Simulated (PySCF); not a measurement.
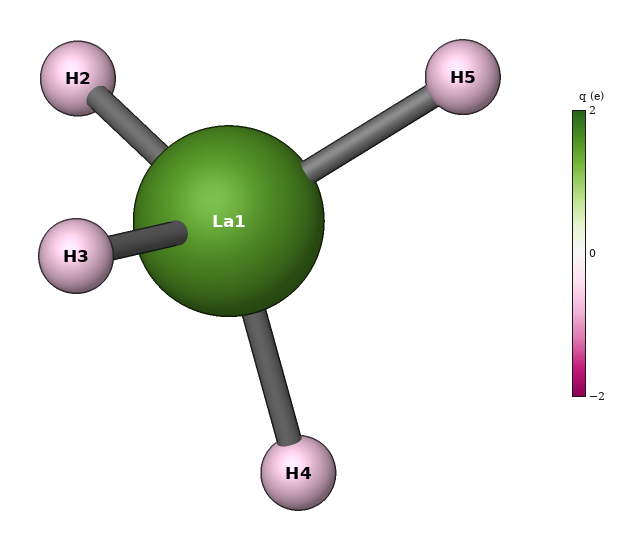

Atoms are coloured by their atomic polar tensor charges. Charge −1, singlet. The computed structure is the end point of a PBE0/def2-TZVPD with core potentials optimisation. Properties computed with RKS-based PBE0, La def2-TZVPD with ECP46, H def2-TZVPD; scalar-relativistic core potentials; density fitting (PySCF 2.14.0).

Give the atomic polar tensor charges atom by atom.

```
atom  value (e)
 La1       1.53
  H2      −0.63
  H3      −0.63
  H4      −0.63
  H5      −0.63
```

The search tried a few shapes and spins; others may lie lower.

Timing: the PySCF run behind this (5 atoms in its input) took 5.8 s of wall time on 4 threads (processor not recorded).
